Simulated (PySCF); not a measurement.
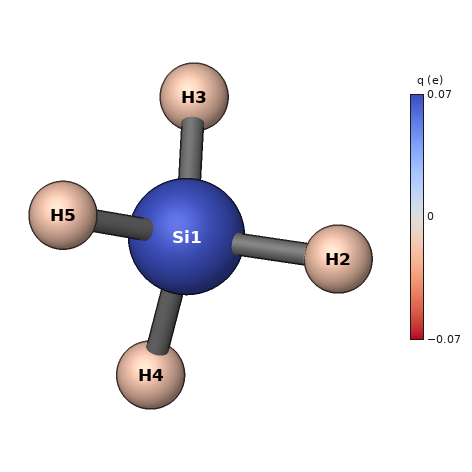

Atoms are coloured by their Mulliken charges. The computed structure is the end point of a PBE/def2-TZVP optimisation. Level of theory: RKS-based PBE, Si def2-TZVP, H def2-TZVP; non-relativistic; density fitting (PySCF 2.14.0).

Give the Mulliken charges atom by atom.

```csv
atom,value (e)
Si1,0.07
H2,−0.02
H3,−0.02
H4,−0.02
H5,−0.02
```

Mulliken values depend strongly on the basis set and can even reverse the polarity of a bond.

Cost: the PySCF run behind this (5 atoms in its input) took 3.4 s of wall time on 4 threads (processor not recorded).
